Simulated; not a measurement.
**ZrTiO4: what a guessed cell relaxes into**

Aim: relax a trial structure of ZrTiO4 and see where it ends.

Computed with an electronic-structure code (DFT PBE, scalar-relativistic, plane waves, PAW, unless a step's input says otherwise).

1 further run of the same task is left out (it didn't finish).

**1. Starting point**

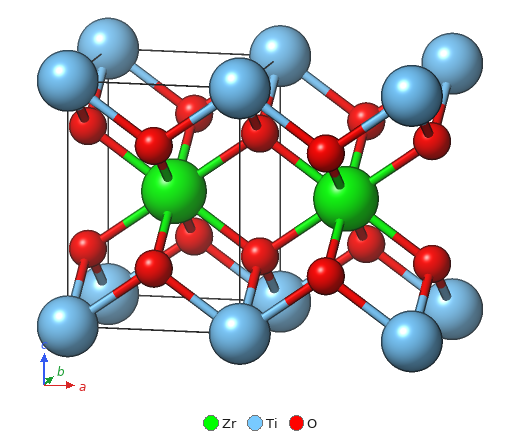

The starting structure, seen slightly off an axis (zirconium green, titanium blue, oxygen red). 2×1×1 cells are drawn. Atoms on the faces are drawn again on the opposite ones.

Coordinates:

```
Zr Ti O
1.0
     3.62617    0.00000    0.00000
     0.00000    3.62617    0.00000
     0.00000    0.00000    5.12818
Zr Ti O
1 1 4
Cartesian
  1.8131 1.8131 2.5641
  0.0000 0.0000 0.0000
  1.8131 0.0000 3.8461
  0.0000 1.8131 1.2820
  1.8131 0.0000 1.2820
  0.0000 1.8131 3.8461
```

The start is an ordering of an alloy on its end members' structure types: elements ordered on the sites of the ZrO2 type, Zr/Ti on Zr (P4/mmm, No. 123).

**2. The guess as it stands, on a coarse mesh**

input.yaml reads:

```yaml
crystal:
  lattice:
    - [3.62617134, 0.0, 0.0]
    - [0.0, 3.62617134, 0.0]
    - [0.0, 0.0, 5.12818068]
  atoms:
    - { symbol: Zr, position: [0.5, 0.5, 0.5] }
    - { symbol: Ti, position: [0.0, 0.0, 0.0], spin: 1.0 }
    - { symbol: O, position: [0.5, 0.0, 0.75] }
    - { symbol: O, position: [0.0, 0.5, 0.25] }
    - { symbol: O, position: [0.5, 0.0, 0.25] }
    - { symbol: O, position: [0.0, 0.5, 0.75] }
basis:
  ecutwfc: 420
kpoints:
  mp_grid: { grid: [6, 6, 4] }
hamiltonian:
  xc: pbe
scf:
  occupations: { method: gaussian, width: 0.1 }
  lower_state_search: "off"
output:
  forces: true
  stress: true
  eigenvalues: true
  populations: true
magnetization:
  spin_polarized: true
```

The run is started by

```bash
> dft run input.yaml --threads 1 --pin off --max-ram 2560MiB --backend cpu --events-out ev --progress --plain --runs-dir out
```

Standard output (excerpt; [...] marks lines left out):

```text
[...]
SCF converged after 16 iterations
Magnetization: 0.0000 μB (24.0000 up, 24.0000 down)
Absolute magnetization: 0.0000 μB (∫|ρ↑−ρ↓|, with the PAW one-centre terms)
Spin contamination: 0.0000 ħ² per cell (⟨S²⟩ above its minimum at these occupations)
Per-site moments (μB) at R_I (Å): [(-2.668900139404859e-8, 0.9159840419799361), (-1.0755761640408165e-7, 0.9159840419799361), (8.017937399503076e-8, 0.9159840419799361), (8.017937382671036e-8, 0.9159840419799361), (8.017937406625203e-8, 0.9159840419799361), (8.017937388920863e-8, [...]
Free energy (F): -8961.017584 eV
[...]
E sigma→0 (E₀):  -8961.017584 eV
Fermi energy:    11.044769 eV
[...]
--- Forces (eV/Å), atoms counted from 1 ---
  atom   1  Zr     0.00000000     0.00000000     0.00000000
  atom   2  Ti    -0.00000000     0.00000000     0.00000000
  atom   3  O      0.00000000     0.00000000     0.83798546
  atom   4  O      0.00000000     0.00000000    -0.83798546
  atom   5  O      0.00000000     0.00000000    -0.83798546
  atom   6  O      0.00000000     0.00000000     0.83798546
[...]
--- Stress (GPa, compression-positive) ---
      -15.667541       0.000000       0.000000
        0.000000     -15.667541       0.000000
        0.000000       0.000000     -16.401166
  P = ⅓ Tr σ = -15.9121 GPa (-159.121 kbar)
--- Band table (eV; the first three rows and the last of 60) ---
[...]
--- Löwdin populations: 6 sites ---
  site symbol       q [e]    m [muB]
     0     Zr     10.5057    -0.0000
     1     Ti     10.5379    -0.0000
     2      O      6.6902     0.0000
     3      O      6.6902     0.0000
     4      O      6.6902     0.0000
     5      O      6.6902     0.0000
  spilling = 0.004075 (of n_electrons = 48.000000)
```

Run time: 16 s. Hardware: 1 thread of Intel Xeon Platinum 8259CL at 2.50GHz (Skylake/Cascade Lake), shared host; peak memory 0.47 GiB.

Site by site:

| atom | Löwdin electrons |
| --- | --- |
| Zr1 | 10.51 |
| Ti2 | 10.54 |
| O3 | 6.69 |
| O4 | 6.69 |
| O5 | 6.69 |
| O6 | 6.69 |

The Löwdin counts miss 0.20 of the 48 electrons, which the atomic orbitals do not span, so they are no charges.

The probe gives pressure -15.9 GPa, largest force 0.84 eV/Å, gap on this mesh 1.11 eV. A guess like this is first relaxed loosely on the coarse mesh.

**3. A loose first relaxation**

Changes to input.yaml since step 2:

```diff
@@ -28 +28,6 @@
   spin_polarized: true
+relax:
+  adjacent_minimum: "off"
+  f_tol: 0.04
+  max_steps: 70
+  cell: { stress_tol: 0.4 }
```

The run is started by

```bash
> dft run input.yaml --threads 1 --pin off --max-ram 2560MiB --backend cpu --events-out ev --progress --plain --runs-dir out
```

Standard output:

```text
Warning: RAYON_NUM_THREADS=1 ignored (pool sized by the plan → 1); use --threads N
Engine: dft, x86_64-unknown-linux-gnu
Pseudopotentials: kind: paw
Pseudopotential: Zr, paw, valence charge 12, recommended cutoff 420 eV (normal), Zr.paw
Pseudopotential: Ti, paw, valence charge 12, recommended cutoff 420 eV (normal), Ti.paw
Pseudopotential: O, paw, valence charge 6, recommended cutoff 420 eV (normal), O.paw
Functional definition: PBE
  parameter kappa = 0.804
  parameter beta = 0.06672455060314922
  exchange = pbe_x(kappa = kappa, mu = beta*pi^2/3)
  correlation = pbe_c(beta = beta)
Crystal: 6 atoms, lattice volume = 67.431 Å³
Basis set: ecut = 420 eV, 1297 PW (Γ), exchange–correlation on 50×50×72 points (8 copies of the dense FFT grid, shifted against one another)
Bands: 31, of which v1, the nominal top of the filled ones, is band 24 counted from 1 (23 counted from 0)
Symmetry: 16 space group operations
Space group: P4/mmm (ITA 123), of the structure as read, at distance tolerance 4.1e-5 Å
Magnetic group: BNS 123.339 (UNI 999), of the structure as read, at distance tolerance 4.1e-5 Å
k-points: 30 of 144
Non-local potential: Zr, projectors of the file, l = 0: 3, l = 1: 2, l = 2: 2, l = 3: 2
Non-local potential: Ti, projectors of the file, l = 0: 3, l = 1: 2, l = 2: 3, l = 3: 1
Non-local potential: O, projectors of the file, l = 0: 2, l = 1: 2, l = 2: 1
PAW form: soft (Blöchl's): semilocal exchange-correlation on the pseudo side does not see the compensation charge
PAW one-centre angular grid: Zr, 590 points (default); XC on 64 Gauss nodes
PAW one-centre angular grid: Ti, 590 points (default); XC on 64 Gauss nodes
PAW one-centre angular grid: O, 110 points (default); XC on 64 Gauss nodes
Initial density: superposition of atomic densities (chi_scale 0.1, normalization cell, long waves kept (reshape's long-wave potential 0.01 eV rms))
Starting moments: Σ|m| = 1 μB on 1 of 6 sites
Initial wavefunctions: pseudopotential atomic-orbital guess
Functional: x = pbe(κ = 0.804, μ = 0.2195149727645171), c = pbe(β = 0.06672455060314922)
SCF iter   1: F=—  HF=-8961.099685 eV  |F-HF|=—  |Δ(HF+E_count)|=         —  Δρ=5.10e-2 (↑5.10e-2 ↓3.40e-2)  dr2=3.35e0  dr2_m=5.68e-1  M=0.000 μB ∫|m|=0.265 μB  β_m=0.30  ethr=3.10e-3  ⟨swp⟩=5.0  Hψ=7220  notcnv=0
preconditioner: auto → Resta (q_TF=auto, 2.578 Å⁻¹)  ε∞=5.6  [insulator: Δε(μ)=1.607 eV  Ē_g=12.973 eV  σ=0.100 eV  W_gap=1.00  n_scr=20 (ndim 8)  ℏωp=27.9 eV  f_vac=0.000  D(μ)=0.00/eV (n_scr^D=0)  ε∞_Penn≈5.6]
spin=Collinear: Resta preconditioning applied to the charge; magnetization (m = ρ↑ − ρ↓) channel mixes plain (no charge-response kernel on spin).
SCF iter   2: F=—  HF=-8960.882944 eV  |F-HF|=—  |Δ(HF+E_count)|=   2.17e-1  Δρ=2.94e-2 (↑2.77e-2 ↓2.94e-2)  dr2=7.50e-1  dr2_m=2.68e-1  M=0.000 μB ∫|m|=0.287 μB  β_m=0.30  ethr=3.10e-3  ⟨swp⟩=2.0  Hψ=2655  notcnv=0  defer=124
SCF iter   3: F=—  HF=-8960.925144 eV  |F-HF|=—  |Δ(HF+E_count)|=   4.22e-2  Δρ=2.12e-2 (↑1.93e-2 ↓2.12e-2)  dr2=3.50e-1  dr2_m=1.48e-1  M=0.000 μB ∫|m|=0.236 μB  β_m=0.30  ethr=1.56e-3  ⟨swp⟩=1.8  Hψ=1819  notcnv=0  defer=126
SCF iter   4: F=—  HF=-8960.973028 eV  |F-HF|=—  |Δ(HF+E_count)|=   4.79e-2  Δρ=1.20e-2 (↑1.19e-2 ↓1.20e-2)  dr2=2.96e-2  dr2_m=8.28e-2  M=0.000 μB ∫|m|=0.191 μB  β_m=0.30  ethr=7.30e-4  ⟨swp⟩=2.0  Hψ=2741  notcnv=0  defer=126
SCF iter   5: F=—  HF=-8960.993199 eV  |F-HF|=—  |Δ(HF+E_count)|=   2.02e-2  Δρ=9.10e-3 (↑9.10e-3 ↓8.70e-3)  dr2=5.63e-3  dr2_m=4.71e-2  M=0.000 μB ∫|m|=0.154 μB  β_m=0.30  ethr=6.17e-5  ⟨swp⟩=2.1  Hψ=2376  notcnv=0  defer=126
SCF iter   6: F=—  HF=-8961.004778 eV  |F-HF|=—  |Δ(HF+E_count)|=   1.16e-2  Δρ=6.88e-3 (↑6.88e-3 ↓6.47e-3)  dr2=1.52e-3  dr2_m=2.71e-2  M=-0.000 μB ∫|m|=0.126 μB  β_m=0.30  ethr=1.17e-5  ⟨swp⟩=2.3  Hψ=2709  notcnv=0  defer=126
SCF iter   7: F=—  HF=-8961.011088 eV  |F-HF|=—  |Δ(HF+E_count)|=   6.31e-3  Δρ=5.11e-3 (↑4.98e-3 ↓5.11e-3)  dr2=1.95e-4  dr2_m=1.57e-2  M=0.000 μB ∫|m|=0.103 μB  β_m=0.30  ethr=3.16e-6  ⟨swp⟩=2.0  Hψ=2783  notcnv=0  defer=126
SCF iter   8: F=—  HF=-8961.013775 eV  |F-HF|=—  |Δ(HF+E_count)|=   2.69e-3  Δρ=3.88e-3 (↑3.88e-3 ↓3.84e-3)  dr2=3.39e-5  dr2_m=9.21e-3  M=0.000 μB ∫|m|=0.085 μB  β_m=0.30  ethr=4.06e-7  ⟨swp⟩=2.0  Hψ=2856  notcnv=0  defer=126
Mixer restart at iter 8: flushing history
spin-set hold released at iteration 8 (site moments contracting): the magnetisation degrees of freedom join the quasi-Newton model from the next iteration; the mixer history was flushed
SCF iter   9: F=—  HF=-8961.015243 eV  |F-HF|=—  |Δ(HF+E_count)|=   1.47e-3  Δρ=2.98e-3 (↑2.98e-3 ↓2.98e-3)  dr2=1.52e-5  dr2_m=5.48e-3  M=0.000 μB ∫|m|=0.070 μB  β_m=0.65  ethr=7.06e-8  ⟨swp⟩=2.0  Hψ=3278  notcnv=0  defer=121
SCF iter  10: F=—  HF=-8961.017604 eV  |F-HF|=—  |Δ(HF+E_count)|=   2.36e-3  Δρ=5.16e-4 (↑5.16e-4 ↓2.24e-4)  dr2=1.05e-4  dr2_m=7.66e-5  M=0.000 μB ∫|m|=0.013 μB  β_m=0.80  ethr=3.16e-8  ⟨swp⟩=3.0  Hψ=3868  notcnv=0  defer=121
SCF iter  11: F=—  HF=-8961.017684 eV  |F-HF|=—  |Δ(HF+E_count)|=   7.98e-5  Δρ=4.77e-4 (↑2.16e-4 ↓4.77e-4)  dr2=3.61e-4  dr2_m=1.62e-5  M=0.000 μB ∫|m|=0.006 μB  β_m=0.68  ethr=3.16e-8  ⟨swp⟩=2.4  Hψ=3276  notcnv=0  defer=121
SCF iter  12: F=—  HF=-8961.017643 eV  |F-HF|=—  |Δ(HF+E_count)|=   4.08e-5  Δρ=7.83e-5 (↑7.00e-5 ↓7.83e-5)  dr2=3.47e-7  dr2_m=3.33e-6  M=0.000 μB ∫|m|=0.003 μB  β_m=0.84  ethr=3.16e-8  ⟨swp⟩=2.0  Hψ=3173  notcnv=0  defer=121
SCF iter  13: F=—  HF=-8961.017584 eV  |F-HF|=—  |Δ(HF+E_count)|=   5.93e-5  Δρ=2.11e-5 (↑2.11e-5 ↓4.77e-6)  dr2=2.37e-7  dr2_m=7.86e-8  M=0.000 μB ∫|m|=0.000 μB  β_m=0.74  ethr=2.08e-10  ⟨swp⟩=9.6  Hψ=8076  notcnv=0
iter 14 did not close the SCF: its close was put off for a magnetic moment that had not settled (scf_convergence_deferred on its scf_iter line)
SCF iter  14: F=-8961.017584 eV  HF=-8961.017584 eV  |F-HF|=8.02e-9  |Δ(HF+E_count)|=   1.02e-8  Δρ=3.43e-6 (↑2.76e-6 ↓3.43e-6)  dr2=2.32e-9  dr2_m=5.37e-9  M=0.000 μB ∫|m|=0.000 μB  β_m=0.87  ethr=2.08e-10  ⟨swp⟩=2.4  Hψ=6255  notcnv=0
iter 15 did not close the SCF: its close was put off for a magnetic moment that had not settled (scf_convergence_deferred on its scf_iter line)
SCF iter  15: F=-8961.017584 eV  HF=-8961.017584 eV  |F-HF|=2.95e-10  |Δ(HF+E_count)|=   9.81e-9  Δρ=4.93e-7 (↑4.93e-7 ↓4.47e-7)  dr2=2.90e-10  dr2_m=9.19e-11  M=0.000 μB ∫|m|=0.000 μB  β_m=0.94  ethr=4.84e-12  ⟨swp⟩=1.0  Hψ=5094  notcnv=0
SCF iter  16: F=-8961.017584 eV  HF=-8961.017584 eV  |F-HF|=4.00e-11  |Δ(HF+E_count)|=  3.64e-10  Δρ=9.23e-8 (↑9.23e-8 ↓7.97e-8)  dr2=2.76e-11  dr2_m=3.44e-13  M=0.000 μB ∫|m|=0.000 μB  ethr=1.00e-12  ⟨swp⟩=1.0  Hψ=4689  notcnv=0
WARN: the starting moments were not kept: the SCF closed with an absolute magnetisation of 6.9e-7 μB, where they sum to 1 μB in size (1 site). That is at most 0.1 of that sum. Measured as dr2_m measures the in/out step, that magnetisation stands 9.4e-14 eV from none, at or under the dr2_threshold of 1.0e-7 eV: it is no larger than a step whose dr2_m would equal this threshold. The system may hold no moment; this SCF shows only that its start led to no more than that. To try another start: raise the starting moments (crystal.atoms[].spin, magnetization.per_species, magnetization.initial_magnetization, or on a non-collinear deck that types none of these the spinor_matrix: blocks that start its atoms; where the total moment is fixed, keep their sum and leave initial_magnetization as it is; typed ones take the place of any that the run laid by itself, positive ones on a crystal's lanthanoids without a Hubbard term where scf.initial_density.shell_occupations: [] is typed) or, if the notice of its spin-set hold's release reads "site moments contracting" or "site moments show no strong build", lengthen the hold (scf.mixing.spin_hold: { on: { confirm: 4 } }). Each may lead to a state that holds a moment. A second SCF, from the converged charge density, with the starting moments and any scf.initial_density.shell_occupations laid on it anew, would have followed, and was not run: the deck does not ask for one (magnetization.retry_lost_moments is false, the default). To let it run, set magnetization.retry_lost_moments: true and run the deck again, where that key's refused combinations let it; where memory then withholds it, that run's warning says so.
SCF 1 converged in 16 iterations: F = -8961.017584 eV  dr2 = 2.76e-11
relax step   1: F+E_penalty+E_count = -8961.01758398 eV  Δ(F+E_penalty+E_count) = +0.000e0 eV  max|allowed force component| = 8.380e-1 eV/Å  Δτ_max = 0.0000 Å  P = -15.912 GPa  Ω = 67.431 Å³  (16 SCF iters, accepted)
[... from here on, the SCF cycles and remarks between the steps are left out ...]
relax step   2: F+E_penalty+E_count = -8961.41154782 eV  Δ(F+E_penalty+E_count) = -3.940e-1 eV  max|allowed force component| = 1.986e-1 eV/Å  Δτ_max = 0.0538 Å  P = -0.189 GPa  Ω = 62.022 Å³  energy of the carried Pulay correction = +2.506e-2 eV  (9 SCF iters, dr2 threshold 6.00e-7 eV, accepted)
relax step   3: F+E_penalty+E_count = -8961.41110653 eV  Δ(F+E_penalty+E_count) = +4.413e-4 eV  max|allowed force component| = 8.071e-2 eV/Å  Δτ_max = 0.0090 Å  P = +0.541 GPa  Ω = 61.874 Å³  energy of the carried Pulay correction = +2.577e-2 eV  (7 SCF iters, dr2 threshold 6.00e-7 eV, rejected (line search))
relax step   4: F+E_penalty+E_count = -8961.41699401 eV  Δ(F+E_penalty+E_count) = -5.446e-3 eV  max|allowed force component| = 8.523e-2 eV/Å  Δτ_max = 0.0102 Å  P = +0.649 GPa  Ω = 61.858 Å³  energy of the carried Pulay correction = +2.585e-2 eV  (7 SCF iters, accepted)
relax step   5: F+E_penalty+E_count = -8961.41726049 eV  Δ(F+E_penalty+E_count) = -2.665e-4 eV  max|allowed force component| = 3.477e-3 eV/Å  Δτ_max = 0.0034 Å  P = -0.047 GPa  Ω = 62.015 Å³  energy of the carried Pulay correction = +2.509e-2 eV  (6 SCF iters, dr2 threshold 6.00e-7 eV, accepted)
relax step   6: F+E_penalty+E_count = -8961.40155905 eV  Δ(F+E_penalty+E_count) = +1.570e-2 eV  max|allowed force component| = 2.448e-3 eV/Å  Δτ_max = 0.0000 Å  P = -0.549 GPa  Ω = 62.015 Å³  stress off target by 6.33e-1 GPa  SCF on the basis re-selected at this cell (its energy is not comparable with the rows above)  (6 SCF iters)
relax step   7: F+E_penalty+E_count = -8961.40240673 eV  Δ(F+E_penalty+E_count) = -8.477e-4 eV  max|allowed force component| = 2.766e-3 eV/Å  Δτ_max = 0.0001 Å  P = -0.043 GPa  Ω = 61.886 Å³  energy of the carried Pulay correction = +6.062e-4 eV  (6 SCF iters, dr2 threshold 6.00e-7 eV, accepted)
relax step   8: F+E_penalty+E_count = -8961.40171863 eV  Δ(F+E_penalty+E_count) = +6.881e-4 eV  max|allowed force component| = 2.959e-3 eV/Å  Δτ_max = 0.0000 Å  P = -0.055 GPa  Ω = 61.886 Å³  stress off target by 5.88e-2 GPa  SCF on the basis re-selected at this cell (its energy is not comparable with the rows above)  (4 SCF iters)
basis re-selected at this cell: Δ(F+E_penalty+E_count) = +6.881e-4 eV, ΔP = -0.011 GPa vs the last step (what re-selecting the basis moved, of the pressure what is left beyond the Pulay correction that the steps carried, after the strain that the cell walked since its last selection, with what the two solves' SCF thresholds leave and, on support functions, any second-order correction that the steps lacked; it is no measure of the basis error at this ecutwfc). This SCF's stress stands 5.88e-2 GPa from its target on what of the cell is left free (relax.cell.stress_tol is 4.00e-1 GPa) and its largest allowed force component is 2.96e-3 eV/Å (relax.f_tol is 4.00e-2 eV/Å): within both
SCF converged after 4 iterations
Magnetization: 0.0000 μB (24.0000 up, 24.0000 down)
Absolute magnetization: 0.0000 μB (∫|ρ↑−ρ↓|, with the PAW one-centre terms)
Spin contamination: 0.0000 ħ² per cell (⟨S²⟩ above its minimum at these occupations)
Per-site moments (μB) at R_I (Å): [(-1.4614558809967158e-8, 0.9011693362709428), (-3.284589965291489e-7, 0.8794082802374842), (1.285448708068164e-7, 0.8794082802374844), (1.285448705602664e-7, 0.8794082802374842), (1.2854487079105166e-7, 0.8794082802374842), (1.2854487057512835e-7, 0.8794082802374844)]
Free energy (F): -8961.401719 eV
Harris-Foulkes:  -8961.401719 eV  (|F-HF|=6.73e-10)
Internal energy: -8961.401719 eV  (E = F + TS)
E sigma→0 (E₀):  -8961.401719 eV
Fermi energy:    12.543970 eV
--- Per-component energies (eV) ---
  E_band       = -215.887533
  E_kinetic    = 1309.457794
  E_local      = -2487.041273  (includes V_loc(G=0)·N_el)
  E_nonlocal   = 269.816989
  E_hartree    = 886.791389
  E_xc         = -558.474291
  E_vxc        = -695.118553  (∫ρ·V_xc dr)
  E_paw        = -4628.969747  (= ΣΔE_a)
  E_vpaw       = -386.594306  (= ΣTr[D̂ρ^β])
  E_aug_tail   = 0.009736  (compensation charges beyond the density's cutoff)
  E_ewald      = -3752.992315
  E_smearing   = -0.000000  (= −TS)
  E_closure    = -0.000000  (closes the sum)
  Σ components = -8961.401719   (vs F -8961.401719, Δ=0.00e0)
--- Forces (eV/Å), atoms counted from 1 ---
  atom   1  Zr     0.00000000     0.00000000     0.00000000
  atom   2  Ti     0.00000000     0.00000000     0.00000000
  atom   3  O      0.00000000     0.00000000     0.00295935
  atom   4  O      0.00000000     0.00000000    -0.00295935
  atom   5  O      0.00000000     0.00000000    -0.00295935
  atom   6  O      0.00000000     0.00000000     0.00295935
  max |Σ_I F_I| component: 1.58e-29 eV/Å
--- Stress (GPa, compression-positive) ---
       -0.058773       0.000000       0.000000
        0.000000      -0.058773       0.000000
        0.000000       0.000000      -0.046540
  P = ⅓ Tr σ = -0.0547 GPa (-0.547 kbar)
--- Band table (eV; the first three rows and the last of 60) ---
  k-point 0 ↑: bands = ["-45.9110", "-36.3402", "-22.1247", "-22.0163", "-22.0163", "-14.6112", "-14.3042", "-14.3042", "-6.9612", "-5.2463", "-4.9212", "-3.9390", "5.4601", "6.3381", "6.3629", "6.3629", "8.0136", "8.0136", "10.0649", "10.0649", "11.1273", "11.1273", "11.1458", "11.8070", "13.2470", "13.3364", "15.1467", "15.1952", "15.8581", "16.1109", "16.1109"]
[... 3 lines left out ...]
--- Relaxed structure (6 steps of the walk, 5 accepted, 2 SCFs on fresh bases) ---
  F+E_penalty+E_count = -8961.40171863 eV   max|allowed force component| = 2.959e-3 eV/Å   (the final SCF, on the basis selected at the relaxed cell)
  cell:  # Å, volume = 61.8863 Å³
    - [3.522606500942651, 1.3511992092106141e-33, 0.0]
    - [1.3511992092106141e-33, 3.522606500942651, 0.0]
    - [0.0, 0.0, 4.987306630549488]
  atoms:
    - { symbol: Zr, position: [0.5, 0.5, 0.5] }
    - { symbol: Ti, position: [2.3616832670655435e-35, -2.645223571457014e-36, 4.651249494329653e-19] }
    - { symbol: O, position: [0.5, 5.7053841737305794e-37, 0.7591550523124959] }
    - { symbol: O, position: [-9.993066825504296e-36, 0.5, 0.24084494768750406] }
    - { symbol: O, position: [0.5, 5.7053841737305794e-37, 0.24084494768750406] }
    - { symbol: O, position: [-9.993066825504296e-36, 0.5, 0.7591550523124959] }
--- Löwdin populations: 6 sites ---
  site symbol       q [e]    m [muB]
     0     Zr     10.5560    -0.0000
     1     Ti     10.5642    -0.0000
     2      O      6.6729     0.0000
     3      O      6.6729     0.0000
     4      O      6.6729     0.0000
     5      O      6.6729     0.0000
  spilling = 0.003922 (of n_electrons = 48.000000)
```

Wall time 81 s (1 thread of Intel Xeon Platinum 8259CL at 2.50GHz (Skylake/Cascade Lake), shared host); peak memory 0.48 GiB.

Step by step:

```
step  E - E(step 1) (eV/cell)  largest force component (eV/Å)  pressure (GPa)  volume (Å³)
   1                   0.0000                          0.8380          -15.91        67.43
   2                  -0.3940                          0.1986           -0.19        62.02
   3                  -0.3935                          0.0807            0.54        61.87
   4                  -0.3994                          0.0852            0.65        61.86
   5                  -0.3997                          0.0035           -0.05        62.01
   6                  -0.3840                          0.0024           -0.55        62.01
   7                  -0.3848                          0.0028           -0.04        61.89
   8                  -0.3841                          0.0030           -0.05        61.89
```

Step 1 is the start. Steps 6, 8 each repeat the geometry before them on a plane-wave basis chosen anew, so the energy can jump there without any move. Step 3 was tried and not accepted.

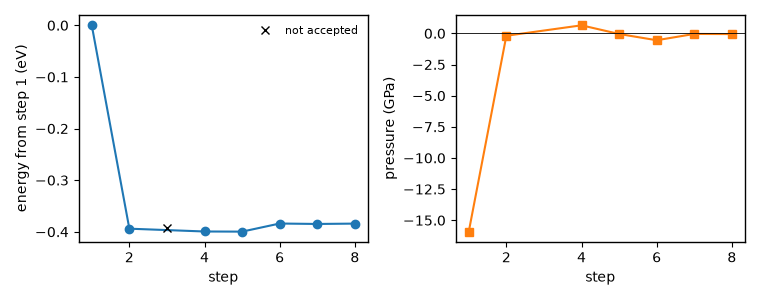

Energy and pressure along the relaxation.

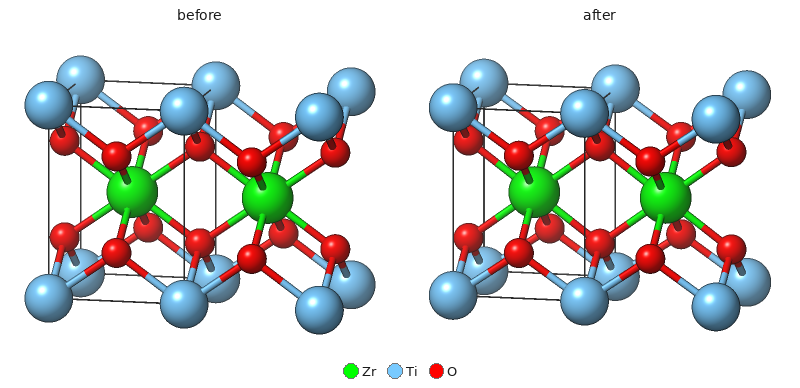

The structure before (left) and after (right) the relaxation, drawn at the same scale.

|  | before | after | change |
| --- | --- | --- | --- |
| a (Å) | 3.626 | 3.523 | -2.9 % |
| b (Å) | 3.626 | 3.523 | -2.9 % |
| c (Å) | 5.128 | 4.987 | -2.7 % |
| volume (Å³/atom) | 11.24 | 10.31 | -8.2 % |
| shortest distance (Å) | 2.221 | 2.132 | -4.0 % |
| space group (0.01 Å) | P4/mmm | P4/mmm | same |

The run keeps the 16 symmetry operations of the start, so it could not have lowered the symmetry.

By site:

| atom | Löwdin electrons |
| --- | --- |
| Zr1 | 10.56 |
| Ti2 | 10.56 |
| O3 | 6.67 |
| O4 | 6.67 |
| O5 | 6.67 |
| O6 | 6.67 |

The Löwdin counts miss 0.19 of the 48 electrons, which the atomic orbitals do not span, so they are no charges.

(Part 1 of 2 ends here.)
